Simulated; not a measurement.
## Molecular dynamics of C2H11GeN (part 1 of 4)

The run: molecular dynamics of C2H11GeN. Method and program: RHF/def2-SVP.

It belongs to a series of runs on one base structure; here: dynamics from the highest image of the converged band. Figures and captions count atoms from 1; the log counts them from 0 in places.

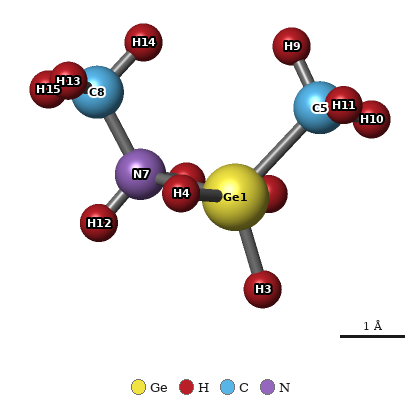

*The input geometry (ball-and-stick view, seen at a tilt; atoms are numbered from 1 in the order of the input). Sticks mark near contacts.*

Bond lengths as drawn: C–Ge 1.95 Å, C–H 1.09 Å, C–N 1.46 Å, Ge–H 1.52 to 1.56 Å, Ge–N 1.98 Å and H–N 1.01 to 1.10 Å.

**The input**
```yaml
crystal:
  periodic: [false, false, false]
  atoms:
    - { symbol: Ge, position_ang: [-0.585859, 0.080706, -1.041783] }
    - { symbol: H, position_ang: [1.382774, -1.306758, -0.967958] }
    - { symbol: H, position_ang: [-0.274027, 0.07473, -2.529137] }
    - { symbol: H, position_ang: [-1.509693, 1.31561, -0.796842] }
    - { symbol: C, position_ang: [-1.469651, -1.443877, -0.214952] }
    - { symbol: H, position_ang: [1.512593, -0.124448, -0.347986] }
    - { symbol: "N", position_ang: [0.977401, 0.793474, -0.05965] }
    - { symbol: C, position_ang: [0.892771, 1.016847, 1.382837] }
    - { symbol: H, position_ang: [-1.310928, -1.433575, 0.863962] }
    - { symbol: H, position_ang: [-1.064317, -2.369896, -0.613018] }
    - { symbol: H, position_ang: [-2.543673, -1.383075, -0.40198] }
    - { symbol: H, position_ang: [1.367517, 1.591033, -0.538894] }
    - { symbol: H, position_ang: [0.114731, 1.739718, 1.625882] }
    - { symbol: H, position_ang: [0.664703, 0.071712, 1.872198] }
    - { symbol: H, position_ang: [1.845557, 1.377901, 1.767421] }
basis:
  gaussian: { orbitals: def2-SVP }
hamiltonian:
  xc: hf
md:
  timestep: 0.5
  n_steps: 142
  ensemble: nve
  temperature: 100.0
  initial_velocities: maxwell_boltzmann
  seed: 11407
```

Launch command:
```bash
dft run input.yaml --threads 2 --pin off --max-ram 3072MiB --backend cpu --events-out ev --progress --plain --runs-dir out
```

**Log**
```
Engine: dft, x86_64-unknown-linux-gnu
Functional definition: HF
  exchange = exact_x
  correlation = 0
1432 factors; integrals over basis functions are off by at most 3.7e-4 eV
mean field evaluation 1: about -60174.6715 eV, gradient 3.0e1 eV
mean field evaluation 2: about -60174.7610 eV, gradient 3.0e1 eV
mean field evaluation 4: about -60177.2911 eV, gradient 3.7e0 eV
mean field evaluation 8: about -60177.3316 eV, gradient 2.0e-1 eV
mean field -60177.33186022 eV, -2211.4761562026 hartree, gradient 1.4e-5 eV, S^2 0.000000; 0 other end points of the search recorded, 0 dependent functions left out
the calculation of the forces begins
reference -60177.33186022 eV, -2211.4761562026 hartree; 31, 31 occupied and 98, 98 virtual orbitals, 1432 factors
md step     0: t =     0.00 fs  T =   100.0 K  F+E_penalty+E_count = -60177.33186022 eV  E_kin = 0.168038 eV  conserved = -60177.16382222 eV  (33 SCF iters)
these checks for a lower state are left out or cut short: starts, cluster_reference, orbital_swaps, neighbouring_geometries, increment
1432 factors; integrals over basis functions are off by at most 3.7e-4 eV
mean field evaluation 16: about -60177.3275 eV, gradient 2.1e-3 eV
mean field -60177.32753548 eV, -2211.4759972711 hartree, gradient 1.1e-5 eV, S^2 0.000000; 0 other end points of the search recorded, 0 dependent functions left out
the calculation of the forces begins
reference -60177.32753548 eV, -2211.4759972711 hartree; 31, 31 occupied and 98, 98 virtual orbitals, 1432 factors
md step     1: t =     0.50 fs  T =    97.5 K  F+E_penalty+E_count = -60177.32753548 eV  E_kin = 0.163824 eV  conserved = -60177.16371130 eV  (26 SCF iters)
[... from here on the SCF iterations and repeated set-up lines of each step are left out, up to the last step ...]
md step     2: t =     1.00 fs  T =    90.8 K  F+E_penalty+E_count = -60177.31609017 eV  E_kin = 0.152620 eV  conserved = -60177.16346970 eV  (26 SCF iters)
md step     3: t =     1.50 fs  T =    82.2 K  F+E_penalty+E_count = -60177.30123842 eV  E_kin = 0.138044 eV  conserved = -60177.16319454 eV  (25 SCF iters)
md step     4: t =     2.00 fs  T =    74.0 K  F+E_penalty+E_count = -60177.28726060 eV  E_kin = 0.124279 eV  conserved = -60177.16298198 eV  (25 SCF iters)
md step     5: t =     2.50 fs  T =    68.2 K  F+E_penalty+E_count = -60177.27748114 eV  E_kin = 0.114583 eV  conserved = -60177.16289858 eV  (25 SCF iters)
md step     6: t =     3.00 fs  T =    65.6 K  F+E_penalty+E_count = -60177.27321072 eV  E_kin = 0.110248 eV  conserved = -60177.16296316 eV  (25 SCF iters)
md step     7: t =     3.50 fs  T =    65.6 K  F+E_penalty+E_count = -60177.27344997 eV  E_kin = 0.110309 eV  conserved = -60177.16314113 eV  (25 SCF iters)
md step     8: t =     4.00 fs  T =    66.7 K  F+E_penalty+E_count = -60177.27544788 eV  E_kin = 0.112096 eV  conserved = -60177.16335196 eV  (26 SCF iters)
md step     9: t =     4.50 fs  T =    66.9 K  F+E_penalty+E_count = -60177.27597442 eV  E_kin = 0.112481 eV  conserved = -60177.16349375 eV  (27 SCF iters)
md step    10: t =     5.00 fs  T =    65.1 K  F+E_penalty+E_count = -60177.27290640 eV  E_kin = 0.109422 eV  conserved = -60177.16348430 eV  (27 SCF iters)
md step    11: t =     5.50 fs  T =    61.4 K  F+E_penalty+E_count = -60177.26648723 eV  E_kin = 0.103183 eV  conserved = -60177.16330428 eV  (26 SCF iters)
md step    12: t =     6.00 fs  T =    57.5 K  F+E_penalty+E_count = -60177.25957113 eV  E_kin = 0.096545 eV  conserved = -60177.16302569 eV  (26 SCF iters)
md step    13: t =     6.50 fs  T =    55.8 K  F+E_penalty+E_count = -60177.25648195 eV  E_kin = 0.093697 eV  conserved = -60177.16278456 eV  (26 SCF iters)
md step    14: t =     7.00 fs  T =    58.5 K  F+E_penalty+E_count = -60177.26093394 eV  E_kin = 0.098235 eV  conserved = -60177.16269927 eV  (26 SCF iters)
md step    15: t =     7.50 fs  T =    66.3 K  F+E_penalty+E_count = -60177.27424811 eV  E_kin = 0.111460 eV  conserved = -60177.16278852 eV  (26 SCF iters)
md step    16: t =     8.00 fs  T =    78.6 K  F+E_penalty+E_count = -60177.29506014 eV  E_kin = 0.132098 eV  conserved = -60177.16296242 eV  (32 SCF iters)
md step    17: t =     8.50 fs  T =    93.8 K  F+E_penalty+E_count = -60177.32065990 eV  E_kin = 0.157570 eV  conserved = -60177.16309022 eV  (32 SCF iters)
md step    18: t =     9.00 fs  T =   110.6 K  F+E_penalty+E_count = -60177.34898560 eV  E_kin = 0.185907 eV  conserved = -60177.16307837 eV  (32 SCF iters)
md step    19: t =     9.50 fs  T =   129.3 K  F+E_penalty+E_count = -60177.38011316 eV  E_kin = 0.217213 eV  conserved = -60177.16290009 eV  (32 SCF iters)
md step    20: t =    10.00 fs  T =   151.3 K  F+E_penalty+E_count = -60177.41674704 eV  E_kin = 0.254166 eV  conserved = -60177.16258062 eV  (32 SCF iters)
md step    21: t =    10.50 fs  T =   179.6 K  F+E_penalty+E_count = -60177.46388977 eV  E_kin = 0.301714 eV  conserved = -60177.16217621 eV  (32 SCF iters)
md step    22: t =    11.00 fs  T =   217.9 K  F+E_penalty+E_count = -60177.52800756 eV  E_kin = 0.366229 eV  conserved = -60177.16177857 eV  (32 SCF iters)
md step    23: t =    11.50 fs  T =   270.2 K  F+E_penalty+E_count = -60177.61566660 eV  E_kin = 0.454108 eV  conserved = -60177.16155861 eV  (34 SCF iters)
md step    24: t =    12.00 fs  T =   338.7 K  F+E_penalty+E_count = -60177.73105814 eV  E_kin = 0.569215 eV  conserved = -60177.16184330 eV  (31 SCF iters)
md step    25: t =    12.50 fs  T =   421.5 K  F+E_penalty+E_count = -60177.87139767 eV  E_kin = 0.708230 eV  conserved = -60177.16316745 eV  (30 SCF iters)
md step    26: t =    13.00 fs  T =   508.0 K  F+E_penalty+E_count = -60178.01977353 eV  E_kin = 0.853703 eV  conserved = -60177.16607050 eV  (30 SCF iters)
md step    27: t =    13.50 fs  T =   576.7 K  F+E_penalty+E_count = -60178.13922605 eV  E_kin = 0.969111 eV  conserved = -60177.17011459 eV  (31 SCF iters)
md step    28: t =    14.00 fs  T =   601.8 K  F+E_penalty+E_count = -60178.18323483 eV  E_kin = 1.011287 eV  conserved = -60177.17194802 eV  (30 SCF iters)
md step    29: t =    14.50 fs  T =   583.6 K  F+E_penalty+E_count = -60178.14691115 eV  E_kin = 0.980725 eV  conserved = -60177.16618657 eV  (32 SCF iters)
md step    30: t =    15.00 fs  T =   579.9 K  F+E_penalty+E_count = -60178.13122975 eV  E_kin = 0.974377 eV  conserved = -60177.15685262 eV  (32 SCF iters)
md step    31: t =    15.50 fs  T =   659.7 K  F+E_penalty+E_count = -60178.26782628 eV  E_kin = 1.108544 eV  conserved = -60177.15928204 eV  (33 SCF iters)
md step    32: t =    16.00 fs  T =   804.7 K  F+E_penalty+E_count = -60178.52214280 eV  E_kin = 1.352273 eV  conserved = -60177.16987014 eV  (33 SCF iters)
md step    33: t =    16.50 fs  T =   931.0 K  F+E_penalty+E_count = -60178.73844617 eV  E_kin = 1.564375 eV  conserved = -60177.17407145 eV  (32 SCF iters)
md step    34: t =    17.00 fs  T =   991.0 K  F+E_penalty+E_count = -60178.83675217 eV  E_kin = 1.665190 eV  conserved = -60177.17156173 eV  (32 SCF iters)
md step    35: t =    17.50 fs  T =   994.8 K  F+E_penalty+E_count = -60178.83911849 eV  E_kin = 1.671672 eV  conserved = -60177.16744695 eV  (32 SCF iters)
md step    36: t =    18.00 fs  T =   974.5 K  F+E_penalty+E_count = -60178.80166392 eV  E_kin = 1.637495 eV  conserved = -60177.16416846 eV  (33 SCF iters)
md step    37: t =    18.50 fs  T =   959.0 K  F+E_penalty+E_count = -60178.77350404 eV  E_kin = 1.611410 eV  conserved = -60177.16209398 eV  (34 SCF iters)
md step    38: t =    19.00 fs  T =   967.6 K  F+E_penalty+E_count = -60178.78699974 eV  E_kin = 1.625908 eV  conserved = -60177.16109216 eV  (33 SCF iters)
md step    39: t =    19.50 fs  T =  1009.7 K  F+E_penalty+E_count = -60178.85779433 eV  E_kin = 1.696610 eV  conserved = -60177.16118430 eV  (33 SCF iters)
md step    40: t =    20.00 fs  T =  1083.8 K  F+E_penalty+E_count = -60178.98387486 eV  E_kin = 1.821186 eV  conserved = -60177.16268928 eV  (33 SCF iters)
md step    41: t =    20.50 fs  T =  1175.3 K  F+E_penalty+E_count = -60179.14105382 eV  E_kin = 1.974954 eV  conserved = -60177.16610001 eV  (33 SCF iters)
md step    42: t =    21.00 fs  T =  1253.3 K  F+E_penalty+E_count = -60179.27740838 eV  E_kin = 2.106046 eV  conserved = -60177.17136270 eV  (32 SCF iters)
md step    43: t =    21.50 fs  T =  1275.6 K  F+E_penalty+E_count = -60179.31924077 eV  E_kin = 2.143449 eV  conserved = -60177.17579226 eV  (31 SCF iters)
md step    44: t =    22.00 fs  T =  1217.9 K  F+E_penalty+E_count = -60179.21883878 eV  E_kin = 2.046597 eV  conserved = -60177.17224193 eV  (32 SCF iters)
md step    45: t =    22.50 fs  T =  1127.8 K  F+E_penalty+E_count = -60179.05387284 eV  E_kin = 1.895097 eV  conserved = -60177.15877563 eV  (34 SCF iters)
md step    46: t =    23.00 fs  T =  1111.5 K  F+E_penalty+E_count = -60179.02275826 eV  E_kin = 1.867793 eV  conserved = -60177.15496576 eV  (33 SCF iters)
md step    47: t =    23.50 fs  T =  1195.9 K  F+E_penalty+E_count = -60179.17724878 eV  E_kin = 2.009591 eV  conserved = -60177.16765759 eV  (33 SCF iters)
md step    48: t =    24.00 fs  T =  1287.7 K  F+E_penalty+E_count = -60179.33903863 eV  E_kin = 2.163789 eV  conserved = -60177.17524919 eV  (33 SCF iters)
md step    49: t =    24.50 fs  T =  1311.4 K  F+E_penalty+E_count = -60179.37641116 eV  E_kin = 2.203697 eV  conserved = -60177.17271447 eV  (33 SCF iters)
md step    50: t =    25.00 fs  T =  1271.7 K  F+E_penalty+E_count = -60179.30437095 eV  E_kin = 2.136915 eV  conserved = -60177.16745587 eV  (32 SCF iters)
md step    51: t =    25.50 fs  T =  1207.8 K  F+E_penalty+E_count = -60179.19305894 eV  E_kin = 2.029509 eV  conserved = -60177.16354999 eV  (32 SCF iters)
md step    52: t =    26.00 fs  T =  1154.2 K  F+E_penalty+E_count = -60179.10102042 eV  E_kin = 1.939551 eV  conserved = -60177.16146895 eV  (31 SCF iters)
md step    53: t =    26.50 fs  T =  1131.1 K  F+E_penalty+E_count = -60179.06138910 eV  E_kin = 1.900660 eV  conserved = -60177.16072888 eV  (34 SCF iters)
md step    54: t =    27.00 fs  T =  1145.7 K  F+E_penalty+E_count = -60179.08622307 eV  E_kin = 1.925142 eV  conserved = -60177.16108147 eV  (33 SCF iters)
md step    55: t =    27.50 fs  T =  1194.2 K  F+E_penalty+E_count = -60179.16950374 eV  E_kin = 2.006746 eV  conserved = -60177.16275787 eV  (32 SCF iters)
md step    56: t =    28.00 fs  T =  1260.4 K  F+E_penalty+E_count = -60179.28415186 eV  E_kin = 2.117889 eV  conserved = -60177.16626302 eV  (33 SCF iters)
md step    57: t =    28.50 fs  T =  1312.4 K  F+E_penalty+E_count = -60179.37671883 eV  E_kin = 2.205250 eV  conserved = -60177.17146881 eV  (32 SCF iters)
md step    58: t =    29.00 fs  T =  1309.1 K  F+E_penalty+E_count = -60179.37513397 eV  E_kin = 2.199847 eV  conserved = -60177.17528742 eV  (33 SCF iters)
md step    59: t =    29.50 fs  T =  1233.0 K  F+E_penalty+E_count = -60179.24228212 eV  E_kin = 2.071944 eV  conserved = -60177.17033779 eV  (33 SCF iters)
md step    60: t =    30.00 fs  T =  1141.6 K  F+E_penalty+E_count = -60179.07514390 eV  E_kin = 1.918319 eV  conserved = -60177.15682535 eV  (33 SCF iters)
md step    61: t =    30.50 fs  T =  1138.4 K  F+E_penalty+E_count = -60179.06893806 eV  E_kin = 1.913022 eV  conserved = -60177.15591648 eV  (26 SCF iters)
md step    62: t =    31.00 fs  T =  1229.3 K  F+E_penalty+E_count = -60179.23536475 eV  E_kin = 2.065680 eV  conserved = -60177.16968490 eV  (31 SCF iters)
md step    63: t =    31.50 fs  T =  1310.3 K  F+E_penalty+E_count = -60179.37782807 eV  E_kin = 2.201744 eV  conserved = -60177.17608381 eV  (32 SCF iters)
md step    64: t =    32.00 fs  T =  1313.4 K  F+E_penalty+E_count = -60179.37955015 eV  E_kin = 2.206929 eV  conserved = -60177.17262158 eV  (30 SCF iters)
md step    65: t =    32.50 fs  T =  1252.1 K  F+E_penalty+E_count = -60179.27091932 eV  E_kin = 2.104032 eV  conserved = -60177.16688782 eV  (32 SCF iters)
md step    66: t =    33.00 fs  T =  1171.3 K  F+E_penalty+E_count = -60179.13089025 eV  E_kin = 1.968216 eV  conserved = -60177.16267433 eV  (32 SCF iters)
md step    67: t =    33.50 fs  T =  1108.6 K  F+E_penalty+E_count = -60179.02335659 eV  E_kin = 1.862834 eV  conserved = -60177.16052240 eV  (36 SCF iters)
md step    68: t =    34.00 fs  T =  1084.7 K  F+E_penalty+E_count = -60178.98269775 eV  E_kin = 1.822639 eV  conserved = -60177.16005922 eV  (25 SCF iters)
md step    69: t =    34.50 fs  T =  1104.4 K  F+E_penalty+E_count = -60179.01672925 eV  E_kin = 1.855751 eV  conserved = -60177.16097844 eV  (25 SCF iters)
md step    70: t =    35.00 fs  T =  1158.9 K  F+E_penalty+E_count = -60179.11066225 eV  E_kin = 1.947331 eV  conserved = -60177.16333149 eV  (31 SCF iters)
md step    71: t =    35.50 fs  T =  1225.7 K  F+E_penalty+E_count = -60179.22701075 eV  E_kin = 2.059598 eV  conserved = -60177.16741282 eV  (31 SCF iters)
md step    72: t =    36.00 fs  T =  1268.3 K  F+E_penalty+E_count = -60179.30397647 eV  E_kin = 2.131212 eV  conserved = -60177.17276419 eV  (31 SCF iters)
md step    73: t =    36.50 fs  T =  1245.7 K  F+E_penalty+E_count = -60179.26887656 eV  E_kin = 2.093217 eV  conserved = -60177.17565931 eV  (29 SCF iters)
md step    74: t =    37.00 fs  T =  1149.7 K  F+E_penalty+E_count = -60179.10055360 eV  E_kin = 1.931914 eV  conserved = -60177.16863991 eV  (29 SCF iters)
md step    75: t =    37.50 fs  T =  1053.2 K  F+E_penalty+E_count = -60178.92466280 eV  E_kin = 1.769695 eV  conserved = -60177.15496768 eV  (31 SCF iters)
md step    76: t =    38.00 fs  T =  1058.6 K  F+E_penalty+E_count = -60178.93565661 eV  E_kin = 1.778841 eV  conserved = -60177.15681566 eV  (25 SCF iters)
md step    77: t =    38.50 fs  T =  1153.3 K  F+E_penalty+E_count = -60179.10870551 eV  E_kin = 1.938039 eV  conserved = -60177.17066701 eV  (30 SCF iters)
md step    78: t =    39.00 fs  T =  1230.0 K  F+E_penalty+E_count = -60179.24233822 eV  E_kin = 2.066828 eV  conserved = -60177.17551004 eV  (30 SCF iters)
md step    79: t =    39.50 fs  T =  1231.1 K  F+E_penalty+E_count = -60179.24037708 eV  E_kin = 2.068698 eV  conserved = -60177.17167931 eV  (30 SCF iters)
md step    80: t =    40.00 fs  T =  1174.8 K  F+E_penalty+E_count = -60179.14052922 eV  E_kin = 1.974101 eV  conserved = -60177.16642856 eV  (30 SCF iters)
md step    81: t =    40.50 fs  T =  1102.9 K  F+E_penalty+E_count = -60179.01606232 eV  E_kin = 1.853372 eV  conserved = -60177.16269033 eV  (30 SCF iters)
md step    82: t =    41.00 fs  T =  1049.5 K  F+E_penalty+E_count = -60178.92424826 eV  E_kin = 1.763592 eV  conserved = -60177.16065603 eV  (31 SCF iters)
md step    83: t =    41.50 fs  T =  1034.1 K  F+E_penalty+E_count = -60178.89765025 eV  E_kin = 1.737608 eV  conserved = -60177.16004239 eV  (25 SCF iters)
md step    84: t =    42.00 fs  T =  1062.4 K  F+E_penalty+E_count = -60178.94609575 eV  E_kin = 1.785248 eV  conserved = -60177.16084767 eV  (25 SCF iters)
md step    85: t =    42.50 fs  T =  1126.5 K  F+E_penalty+E_count = -60179.05630571 eV  E_kin = 1.892929 eV  conserved = -60177.16337627 eV  (30 SCF iters)
md step    86: t =    43.00 fs  T =  1202.3 K  F+E_penalty+E_count = -60179.18822522 eV  E_kin = 2.020320 eV  conserved = -60177.16790509 eV  (30 SCF iters)
md step    87: t =    43.50 fs  T =  1250.0 K  F+E_penalty+E_count = -60179.27405054 eV  E_kin = 2.100521 eV  conserved = -60177.17352972 eV  (30 SCF iters)
md step    88: t =    44.00 fs  T =  1227.8 K  F+E_penalty+E_count = -60179.23885356 eV  E_kin = 2.063211 eV  conserved = -60177.17564231 eV  (30 SCF iters)
md step    89: t =    44.50 fs  T =  1135.4 K  F+E_penalty+E_count = -60179.07478060 eV  E_kin = 1.907891 eV  conserved = -60177.16688958 eV  (30 SCF iters)
md step    90: t =    45.00 fs  T =  1056.6 K  F+E_penalty+E_count = -60178.92951874 eV  E_kin = 1.775480 eV  conserved = -60177.15403912 eV  (32 SCF iters)
md step    91: t =    45.50 fs  T =  1085.5 K  F+E_penalty+E_count = -60178.98293756 eV  E_kin = 1.824072 eV  conserved = -60177.15886514 eV  (25 SCF iters)
md step    92: t =    46.00 fs  T =  1189.0 K  F+E_penalty+E_count = -60179.17015830 eV  E_kin = 1.998019 eV  conserved = -60177.17213976 eV  (36 SCF iters)
md step    93: t =    46.50 fs  T =  1260.8 K  F+E_penalty+E_count = -60179.29365037 eV  E_kin = 2.118559 eV  conserved = -60177.17509142 eV  (30 SCF iters)
```

A run of the calculation behind this (15 atoms in its input) took 9.4 min on 2 threads of Intel Xeon Platinum 8259CL (Skylake/Cascade Lake), with a peak memory of 0.33 GiB. The host was shared, so the time is rough. The program was a development build.
